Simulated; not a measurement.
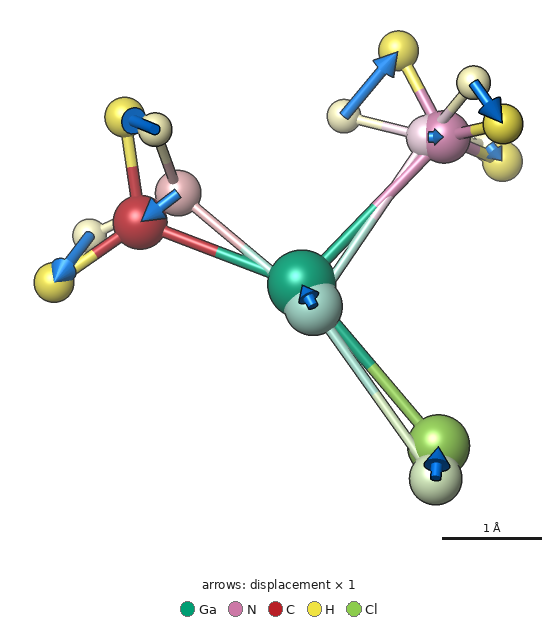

A relaxation of CH5ClGaN (started from a transition state, displaced along its imaginary mode). The starting structure is drawn faded, the final one solid; blue arrows show the displacements, at their true length. The two geometries are superimposed by the best rigid fit.

The picture is a ball-and-stick view, seen face on.

Theory: RKS PBE0-D4/def2-TZVP. Settings: force threshold 0.005 eV/Å; at most 200 steps.

> Atoms of which element are displaced furthest, and by how much?

Hydrogen: up to 0.88 Å, against 0.49 Å for carbon.

> What did the optimiser do to the structure, and how much energy did it gain?

The atom that moves furthest after the best rigid fit is an H atom (0.88 Å). Largest moves by element: H 0.88 Å, C 0.49 Å, Cl 0.39 Å, Ga 0.28 Å, N 0.16 Å. Near-neighbour distances that change, for instance: C–Ga 1.875 → 1.805 Å, H–N 0.955 → 1.015 Å, C–H 1.115 → 1.087 Å, Ga–N 2.135 → 2.107 Å. Bond angles that change, for instance: Ga–N–H 76.3° → 109.3°, N–Ga–C 81.1° → 110.3°, N–Ga–Cl 110.6° → 95.9°. After 20 geometry steps the energy has fallen by 0.840 eV. The largest force component goes from 3.6 to 0.0021 eV/Å.

Cost: a run of the PBE0-D4/def2-TZVP calculation behind this (9 atoms in its input) took 1.7 min (wall time) on 4 threads of Arm Neoverse N1. Launch command: `dft run in.yaml --threads 4 --pin off --events-out ev --progress --plain --max-ram 9574MiB`. The host was shared, so the time is rough. The program was a development build.
